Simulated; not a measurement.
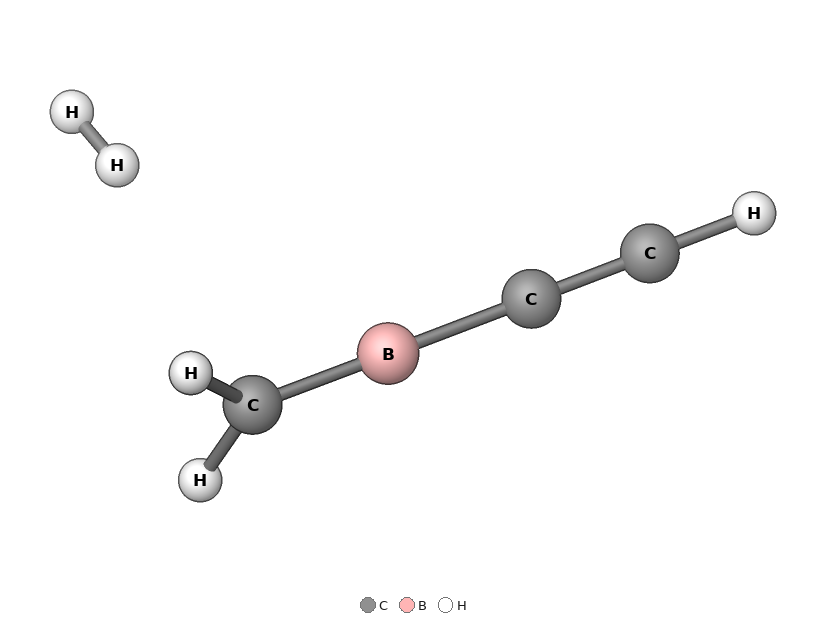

Computed geometry: PBE0-D4/def2-TZVP optimisation. No frequency run is at hand to confirm it as a minimum. Level of theory: RKS PBE0-D4/def2-TZVPP.

Question: Estimate the dispersion correction.

Answer: −10.2 kJ/mol.

Question: What is the HOMO energy (Kohn–Sham orbital)?

Answer: −6.55 eV.

Question: Give the LUMO energy (Kohn–Sham orbital) at this level.

Answer: −2.19 eV.

The PBE0-D4/def2-TZVPP run behind this (9 atoms in its input) took 1.8 s of wall time on 2 threads of Arm Neoverse V2. The host was shared, so the time is rough. The program was a development build.
